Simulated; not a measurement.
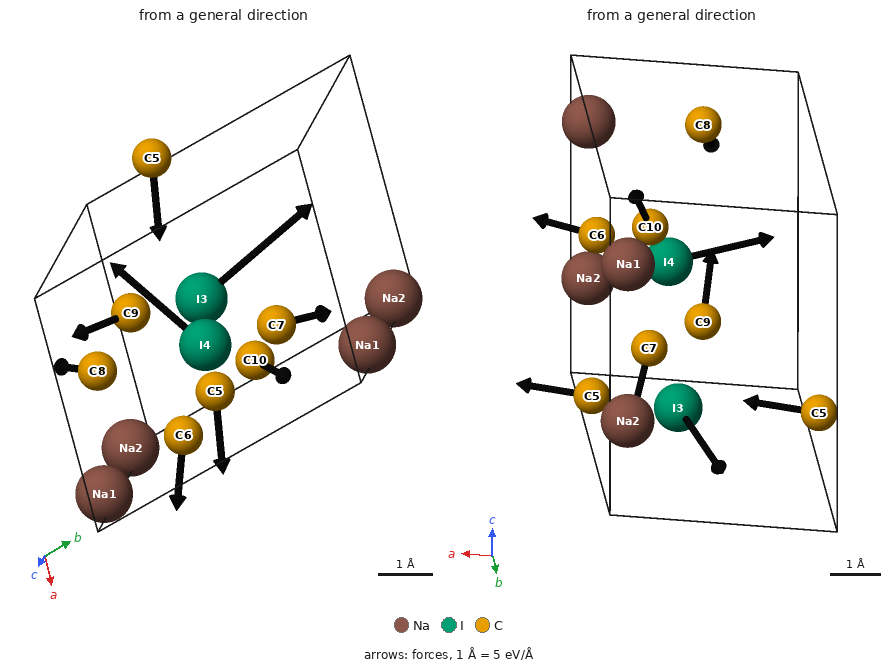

The figure gives a spheres-only picture of the atoms, viewed from two general directions. Lines trace the edges of the simulation cell. The arrows are the computed forces on the atoms.

System: NaC3I. Setup: unnamed code, DFT, PAW plane waves, r2SCAN; E_cut = 500 eV, a 4×3×3 grid in reciprocal space, Fermi-Dirac smearing of 0.1 eV, no spin polarisation.

Is the structure at a minimum of the energy?

Answer. No. The atoms still feel forces of up to about 12 eV/Å, far above a usual threshold of 0.01 to 0.03 eV/Å.

Which atom is pushed hardest?

Answer. I3, about 12 eV/Å.

The structure is a generated cell, made by putting these elements into a known structure type (the compound may or may not exist in this form), with the atoms shaken; no relaxation was done. A calculation with the program used it as input.

Cost: the run behind this (10 atoms in its input) needed 4.1 min of wall time on one thread (processor not recorded). The program was a development build.
